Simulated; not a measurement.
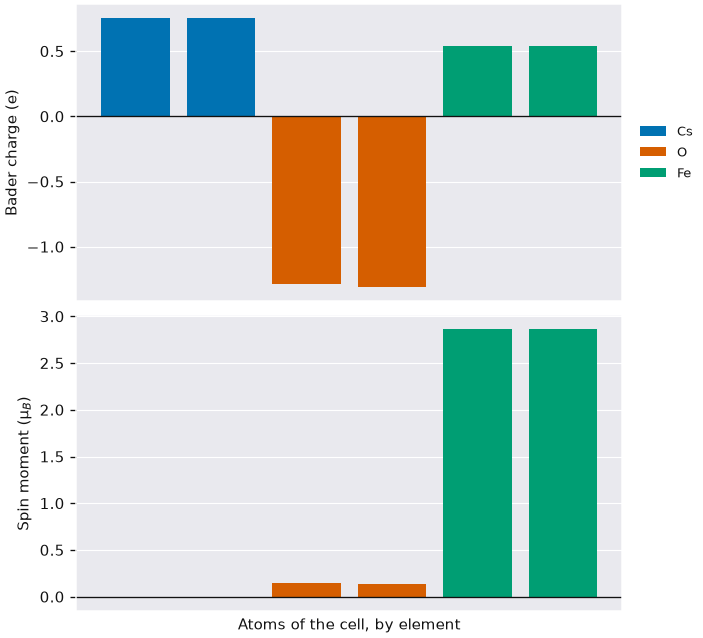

Bader charges of the atoms (positive: electrons lost), with their spin moments below.

Structure: CsFeO, space group P1, 6 atoms in the cell; a = 5.92 Å, b = 5.60 Å, c = 5.06 Å, α = 91.97°, β = 91.18°, γ = 59.63°.

Method: DFT with r2SCAN, PAW plane waves, U = 5.76 eV, J = 0.97 eV on Fe d, spin-polarised, 4×4×4 k mesh, 500 eV cutoff, Fermi-Dirac smearing of 0.06 eV.

Which way does charge flow, and how much?

Answer. The Bader charges are Cs +0.75 e, Fe +0.54 e and O −1.30 e. Summed over the cell, Cs gives up most (1.5 e) and O takes most (2.6 e).

Which atoms carry the moments, and how are they ordered?

Answer. The largest moments sit on Fe, up to 2.9 μB, all parallel; the cell's net moment is 6.0 μB.

This magnetic state lies 24 meV an atom above the lowest one found. The structure was built from a prototype or by substitution, so it need not be a known phase. The cell is at 10 GPa in this functional.

Timing: the run behind this (6 atoms in its input) needed 4.4 min of wall time on one thread (processor not recorded). The program was a development build.
